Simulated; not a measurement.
**Run report: Hg2SeO, Wannier-function calculation**

System: Hg2SeO (P-4m2, 4 atoms in the cell).
Method: maximally localised Wannier functions of r2SCAN bands, plane waves, PAW, no spin polarisation.

The structure was built on a prototype by a generator; it need not be a known phase. The geometry comes from this level: r2SCAN. It belongs to a series of runs on one base structure; here: metal d and anion p, disentangled. Figures and captions count atoms from 1; the log counts them from 0 in places.

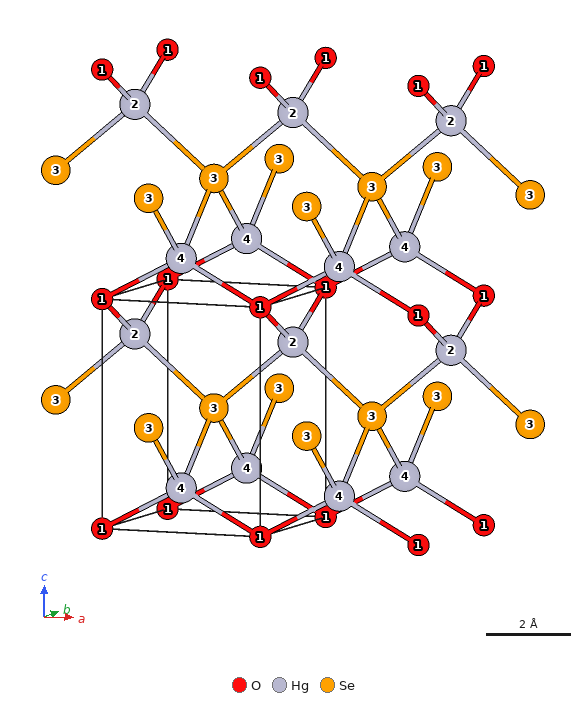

The structure (ball-and-stick view of the cell of the calculation, repeated 2 × 1 × 2, seen slightly off an axis; bonded neighbours outside the cell are drawn too; atoms are numbered from 1 in the order of the input). An atom can appear more than once, as a periodic image. Near neighbours in the periodic cell (some may lie outside the picture): O has 4 Hg at 2.30 Å; Hg has 2 O at 2.30 Å and 2 Se at 2.64 Å; Se has 4 Hg at 2.64 Å.

Summary

- outcome: converged
- space group (tolerance 0.01 Å): P-4m2 (115)
- electrons treated: 62
- free energy: −33700.4636 eV
- total spread of the Wannier functions: 26.387 Å²
- Fermi energy: 8.775 eV
- band gap: none (metallic)
- hardware: 4 threads of Arm Neoverse V2, 24 GiB of memory available, shared host
- wall time: 18 s (CPU time 68 s)
- peak memory: 0.67 GiB

Remarks

Spin–orbit coupling is left out, which matters for Hg.

Input file
```yaml
crystal:
  lattice:
    - [4.0755801229, 0.0, 0.0]
    - [0.0, 4.0755801229, 0.0]
    - [0.0, 0.0, 5.5108814393]
  atoms:
    - { symbol: O, position: [0.0, 0.0, 0.0] }
    - { symbol: Hg, position: [0.0, 0.5, 0.8050886503] }
    - { symbol: Se, position: [0.5, 0.5, 0.5] }
    - { symbol: Hg, position: [0.5, 0.0, 0.1949113497] }
kpoints:
  mp_grid: { grid: [6, 6, 4] }
  band_path:
    path:
      - [[0.0, 0.0, 0.0], [0.0, 0.5, 0.0], [0.5, 0.5, -1.629970602863e-32], [0.0, 0.0, 0.0], [-1.336970074549e-49, 0.0, 0.5], [-1.336970074549e-49, 0.5, 0.5], [0.5, 0.5, 0.5], [-1.336970074549e-49, 0.0, 0.5]]
      - [[0.0, 0.5, 0.0], [-1.336970074549e-49, 0.5, 0.5]]
      - [[0.5, 0.5, -1.629970602863e-32], [0.5, 0.5, 0.5]]
    npoints: 10
hamiltonian:
  xc: r2scan
scf:
  occupations: { method: fermi_dirac, width: 0.02 }
  n_extra_bands: 16
output:
  forces: false
  stress: false
  eigenvalues: true
  wannier:
    kmesh: [4, 4, 4]
    projections:
      - { species: Hg, l: d, shell: 5 }
      - { species: O, l: p, shell: 2 }
      - { species: Se, l: p, shell: 4 }
    minimise: true
    write_hr: true
    conv_tol: 1.0e-08
    max_iter: 3000
    disentanglement: { window: [-1.24, 17.76], frozen_window: [2.76, 9.76] }
```

File wannier.win
```
! dft wannier90 interface
! projections by site (counted from 0) and shell: 1 5D, 3 5D, 0 2P, 2 4P
! states of the run's bands (counted from 1): 1-38
num_bands = 38
num_wann  = 16
num_iter  = 2000
conv_tol = 1e-8
conv_window = 5
dis_win_min = -1.24
dis_win_max = 17.76
dis_froz_min = 2.76
dis_froz_max = 9.76
dis_num_iter = 10000
guiding_centres = true
write_hr = true

begin unit_cell_cart
Ang
             4.0755801229                      0.0                      0.0
                      0.0             4.0755801229                      0.0
                      0.0                      0.0             5.5108814393
end unit_cell_cart

begin atoms_frac
O                        0.0                      0.0                      0.0
Hg                       0.0                      0.5             0.8050886503
Se                       0.5                      0.5                      0.5
Hg                       0.5                      0.0             0.1949113497
end atoms_frac

mp_grid = 4 4 4
```

Run as:
```bash
dft run input.yaml --threads 4 --pin off --max-ram 3686MiB --backend cpu --events-out ev --progress --plain --runs-dir out
```

Output
```
scf.n_extra_bands = 16 over 31 filled bands (N_el = 62.0): the run solves 47 bands
Engine: dft, aarch64-unknown-linux-gnu
Pseudopotentials: kind: paw
Pseudopotential: O, paw, valence charge 6, recommended cutoff 500 eV (meta_gga), O.paw
Pseudopotential: Hg, paw, valence charge 20, recommended cutoff 500 eV (meta_gga), Hg.paw
Pseudopotential: Se, paw, valence charge 16, recommended cutoff 500 eV (meta_gga), Se.paw
Functional definition: r2SCAN
  parameter k0 = 0.174
  parameter k1 = 0.065
  parameter a1 = 4.9479
  exchange = r2scan_x(k0 = k0, k1 = k1, a1 = a1)
  correlation = r2scan_c
Crystal: 4 atoms, lattice volume = 91.538 Å³
Basis set: ecut = 500 eV, 2381 PW (Γ), exchange–correlation on 120×120×180 points (64 copies of the dense FFT grid, shifted against one another)
Bands: 47, of which v1, the nominal top of the filled ones, is band 31 counted from 1 (30 counted from 0)
Symmetry: 8 space group operations
Space group: P-4m2 (ITA 115), of the structure as read, at distance tolerance 4.5e-5 Å
k-points: 30 of 144 (time reversal used)
Non-local potential: O, projectors of the file, l = 0: 2, l = 1: 2, l = 2: 1
Non-local potential: Hg, projectors of the file, l = 0: 3, l = 1: 2, l = 2: 2, l = 3: 1
Non-local potential: Se, projectors of the file, l = 0: 2, l = 1: 2, l = 2: 3, l = 3: 1
PAW form: soft (Blöchl's): semilocal exchange-correlation on the pseudo side does not see the compensation charge
PAW frozen core: O, regenerated for the run's functional (the file was generated under x = pbe(κ = 0.804, μ = 0.2195149727645171), c = pbe(β = 0.06672455060314922))
PAW frozen core: Hg, regenerated for the run's functional (the file was generated under x = pbe(κ = 0.804, μ = 0.2195149727645171), c = pbe(β = 0.06672455060314922))
PAW frozen core: Se, regenerated for the run's functional (the file was generated under x = pbe(κ = 0.804, μ = 0.2195149727645171), c = pbe(β = 0.06672455060314922))
PAW one-centre angular grid: O, 302 points (default); XC on 160 Gauss nodes
PAW one-centre angular grid: Hg, 590 points (default); XC on 160 Gauss nodes
PAW one-centre angular grid: Se, 590 points (default); XC on 160 Gauss nodes
Initial density: superposition of atomic densities (neutral atoms: chi_scale 0, normalization atom), corrected by the library's trained network
Initial wavefunctions: pseudopotential atomic-orbital guess
Functional: x = r2scan, c = r2scan; τ floored in thin density (d = 2e-4 eV/Å³)
SCF iter   1: F=—  HF=-33700.452112 eV  |F-HF|=—  |Δ(HF+E_count)|=         —  Δρ=8.88e-3  dr2=5.83e-2  dr2_τ=8.13e-2  ethr=1.77e-3  ⟨swp⟩=6.0  Hψ=5808  notcnv=0  defer=146
preconditioner: auto → Resta (q_TF=auto, 2.557 Å⁻¹)  ε∞=3.0  [insulator: Δε(μ)=0.386 eV  Ē_g=16.622 eV  σ=0.020 eV  W_gap=0.66  n_scr=28 (ndim 8)  ℏωp=23.3 eV  f_vac=0.143  D(μ)=0.52/eV (n_scr^D=0)  ε∞_Penn≈3.0]
SCF iter   2: F=—  HF=-33700.463535 eV  |F-HF|=—  |Δ(HF+E_count)|=   1.14e-2  Δρ=4.58e-3  dr2=9.97e-3  dr2_τ=2.84e-3  ethr=9.40e-5  ⟨swp⟩=2.1  Hψ=2391  notcnv=0  defer=281
SCF iter   3: F=—  HF=-33700.463917 eV  |F-HF|=—  |Δ(HF+E_count)|=   3.82e-4  Δρ=2.52e-3  dr2=5.33e-3  dr2_τ=6.48e-4  ethr=1.61e-5  ⟨swp⟩=2.0  Hψ=1869  notcnv=0  defer=281
SCF iter   4: F=—  HF=-33700.463524 eV  |F-HF|=—  |Δ(HF+E_count)|=   3.93e-4  Δρ=8.16e-4  dr2=4.50e-4  dr2_τ=4.89e-5  ethr=8.59e-6  ⟨swp⟩=2.0  Hψ=1860  notcnv=0  defer=281
SCF iter   5: F=—  HF=-33700.463558 eV  |F-HF|=—  |Δ(HF+E_count)|=   3.42e-5  Δρ=1.59e-4  dr2=2.33e-5  dr2_τ=2.24e-6  ethr=7.25e-7  ⟨swp⟩=2.1  Hψ=1385  notcnv=0  defer=281
SCF iter   6: F=—  HF=-33700.463558 eV  |F-HF|=—  |Δ(HF+E_count)|=   2.28e-7  Δρ=6.27e-5  dr2=4.52e-6  dr2_τ=3.09e-7  ethr=3.76e-8  ⟨swp⟩=2.0  Hψ=1820  notcnv=0  defer=281
SCF iter   7: F=—  HF=-33700.463560 eV  |F-HF|=—  |Δ(HF+E_count)|=   1.77e-6  Δρ=1.28e-5  dr2=1.81e-7  dr2_τ=2.20e-8  ethr=7.30e-9  ⟨swp⟩=2.0  Hψ=1820  notcnv=0  defer=281
SCF iter   8: F=-33700.463560 eV  HF=-33700.463560 eV  |F-HF|=5.86e-9  |Δ(HF+E_count)|=   7.83e-8  Δρ=3.37e-6  dr2=9.53e-9  dr2_τ=5.89e-10  ethr=1.61e-10  ⟨swp⟩=9.7  Hψ=5925  notcnv=0
SCF 1 converged in 8 iterations: F = -33700.463560 eV  dr2 = 9.53e-9
  greatest PAW one-centre occupation: 1.001 electrons in one spin orbital (limit 2), on the Hg atom at site 3 (counted from 0), in its partial waves of l = 0
NSCF: frozen V_eff on 93 k-points
NSCF: frozen V_eff on 21 k-points
the Wannier pass solved 21 of the 64 points of its mesh, and has the states at the others by symmetry: states obtained by the crystal's operations at points that were solved too leave a residual of 4.38e-13 eV (read by the count's bands and the next), within 8.33e-6 eV
SCF converged after 8 iterations
Free energy (F): -33700.463560 eV
Harris-Foulkes:  -33700.463560 eV  (|F-HF|=5.86e-9)
Internal energy: -33700.462899 eV  (E = F + TS)
E sigma→0 (E₀):  -33700.463230 eV
Entropy (-TS):   -0.000661 eV (-0.165 meV/atom)
Fermi energy:    8.775418 eV
--- Per-component energies (eV) ---
  E_band       = -1384.069169
  E_kinetic    = 1496.317171
  E_local      = -8925.070291  (includes V_loc(G=0)·N_el)
  E_nonlocal   = -395.401707
  E_hartree    = 3961.439887
  E_xc         = -584.451944
  E_vxc        = -785.681204  (∫ρ·V_xc dr)
  E_paw        = -22027.495429  (= ΣΔE_a)
  E_vpaw       = -748.771059  (= ΣTr[D̂ρ^β])
  E_aug_tail   = 0.001638  (compensation charges beyond the density's cutoff)
  E_vtau       = 51.653553  (kinetic-family band-sum trace: ∫τ·v_τ [+ j·A + Jᵃ·Aᵃ] dr)
  E_ewald      = -7223.707658
  E_core_change = -2.094567  (= ΣΔE_core)
  E_smearing   = -0.000661  (= −TS)
  E_closure    = 0.000000  (closes the sum)
  Σ components = -33700.463560   (vs F -33700.463560, Δ=0.00e0)
--- Band table (eV; the first three rows and the last of 30) ---
  k-point 0: bands = ["-107.3536", "-107.3535", "-55.2809", "-55.2809", "-55.2457", "-55.2429", "-55.1691", "-55.1691", "-39.1785", "-39.1665", "-39.1665", "-39.1156", "-39.1114", "-9.5565", "-4.5109", "1.8170", "1.8170", "1.9308", "1.9855", "2.5463", "2.5463", "2.6231", "2.6956", "3.0042", "3.2768", "4.5597", "6.4414", "6.4414", "7.3111", "8.6041", "8.7631", "8.7631", "12.7899", "13.2856", "17.2041", "17.2248", "17.2248", "18.0296", "19.1208", "19.1208", "19.9741", "22.2256", "22.9251", "23.2487", "23.2487", "23.9782", "24.5143"]
  k-point 1: bands = ["-107.3536", "-107.3535", "-55.2809", "-55.2809", "-55.2456", "-55.2430", "-55.1691", "-55.1691", "-39.1785", "-39.1665", "-39.1665", "-39.1156", "-39.1114", "-9.5536", "-4.4915", "1.7885", "1.8822", "1.8822", "2.0062", "2.4211", "2.4211", "2.5714", "2.7099", "2.9890", "3.0323", "4.9980", "6.6799", "6.6799", "7.0523", "8.6009", "8.6009", "9.4136", "12.3689", "13.5122", "15.7921", "16.6136", "16.6136", "18.0017", "19.7774", "19.7774", "20.8400", "22.0675", "22.2131", "23.8114", "23.8114", "23.8322", "25.3174"]
  k-point 2: bands = ["-107.3536", "-107.3535", "-55.2809", "-55.2809", "-55.2455", "-55.2431", "-55.1691", "-55.1691", "-39.1785", "-39.1665", "-39.1665", "-39.1156", "-39.1114", "-9.5507", "-4.4716", "1.6312", "1.9939", "1.9939", "2.0269", "2.2532", "2.2532", "2.5266", "2.7260", "2.9125", "2.9721", "5.3187", "6.8805", "6.9672", "6.9672", "8.3851", "8.3851", "10.8651", "11.1883", "14.1039", "14.5066", "16.2109", "16.2109", "18.5772", "18.9259", "20.1497", "20.1497", "22.2007", "24.2675", "24.8868", "25.2183", "25.2183", "25.7417"]
  k-point 29: bands = ["-107.3536", "-107.3536", "-55.2827", "-55.2803", "-55.2442", "-55.2442", "-55.1714", "-55.1682", "-39.1783", "-39.1666", "-39.1666", "-39.1153", "-39.1115", "-9.3899", "-4.0768", "2.0244", "2.0364", "2.0364", "2.6584", "2.6584", "2.7433", "2.7433", "2.8381", "3.1527", "3.5577", "4.0801", "4.0801", "6.0659", "6.0752", "6.8358", "6.8358", "12.3050", "12.3050", "14.1740", "15.6699", "16.0812", "16.6712", "18.6819", "18.6819", "19.9170", "19.9170", "24.4364", "24.4369", "24.8958", "24.8958", "25.2159", "25.9636"]
Wannier search: line search 1 of at most 3000: gauge-dependent spread (as the search counts it) 8.2890275 Å², largest recent change 3.1e0 Å² and fall left 2.0e0 Å² against conv_tol 1.0e-8 Å², 0 stops escaped
WARN: [file] by an estimate from the overlaps, the levels of the selected subspace lie 0.119 eV from the frozen bands on average, midway between mesh points. Up to 0.02 eV counts as a good interpolation. More projections, another frozen window or a finer output.wannier.kmesh can bring them closer
WARN: [file] 206 periodic images of 190 elements of H(R) lie 4.88e-4 to 1.95e-3 Å beyond their element's nearest image, near the 9.77e-4 Å window within which an element is shared among its images; whether they share it moves the interpolated H(k) by 9.7e-3 eV (Frobenius norm, root mean square over the Brillouin zone); at the model's own mesh points H(k) does not change
```

File wannier.spreads.toml
```
omega_i_ang2 = 23.67516618306803
omega_d_ang2 = 0.08902801170247107
omega_od_ang2 = 2.623073602758274
omega_total_ang2 = 26.387267797528775
least_projectability = 5.964792603236956e-6
b_vectors_match_mmn = true
n_iter = 36
converged = true
rejected_fitted_steps = 1
dis_converged = true
dis_n_iter = 2500
dis_n_moved = 0
dis_level_miss = 0.11868548830333189

[[wannier]]
r = [0.000028445008893256922, 2.0379948105272034, 4.434966844125838]
spread = 0.7612262352838322

[[wannier]]
r = [2.0377971111286515, -0.0026405432465613113, 1.0818419770458503]
spread = 0.7847666115025627

[[wannier]]
r = [2.0377886729338672, -0.015839858472883814, 1.1008172629184019]
spread = 0.905223791051883

[[wannier]]
r = [-0.000020445869740422228, 2.0306908956311935, 4.4000023738177]
spread = 0.9052774426834169

[[wannier]]
r = [0.04068982063136527, 2.037511466026663, 4.433345686000124]
spread = 0.9194439390211748

[[wannier]]
r = [-0.04067894855167385, 2.0375143814157073, 4.433357341266578]
spread = 0.9195623412374658

[[wannier]]
r = [2.037780454684927, 0.01471007077074795, 1.0795108889904934]
spread = 0.9671947376705896

[[wannier]]
r = [2.0378253879964516, 0.005010425671909095, 1.1220873555337292]
spread = 1.0512816189019585

[[wannier]]
r = [0.00016773350035025294, -0.0020785286951927884, 0.08915325309233145]
spread = 1.2853896489882906

[[wannier]]
r = [-0.000008490756526308363, -0.2547341653200634, -0.11635833766297361]
spread = 1.7456253521077643

[[wannier]]
r = [-0.000000792752773265316, 0.30330467863546406, -0.13892356387826452]
spread = 1.8998130835733855

[[wannier]]
r = [2.0379040234183727, 2.0373197035219026, 2.9102541956489953]
spread = 2.3648059211470667

[[wannier]]
r = [2.0377637169461553, 1.7404291414396607, 2.5528845506944946]
spread = 2.6598345806893917

[[wannier]]
r = [2.0377629417673213, 2.3911842387793305, 2.492877960458363]
spread = 2.8207730439935155

[[wannier]]
r = [2.037775212685015, -0.0019140224916002098, 0.8963577816364436]
spread = 3.139915070500895

[[wannier]]
r = [0.000021306976004686632, 2.029621737386137, 4.591035413866329]
spread = 3.2571343791754046

[[curvature_check]]
after_line_search = 26
omega_tilde_before_ang2 = 2.7132137553260547
krylov_steps = 30
lowest_ritz_value_ang2 = -0.004435134156037028
residual_ang2 = 1.768002838610451e-15
settled = true
first_negative_step = 5
curvature_along_ang2 = -0.004435134156037034
angle_rad = 0.7689140802545865
omega_tilde_after_ang2 = 2.712141568720569
outcome = "escaped"

[[curvature_check]]
after_line_search = 36
omega_tilde_before_ang2 = 2.712101614460745
krylov_steps = 27
lowest_ritz_value_ang2 = 0.00053142239750216
residual_ang2 = 3.88248334677818e-12
settled = true
outcome = "no-negative-curvature"
```

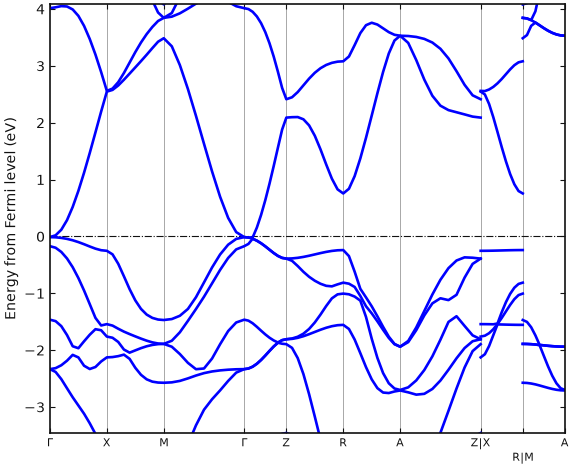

Band structure along Γ–X–M–Γ–Z–R–A–Z|X–R|M–A, with energies from the Fermi level.
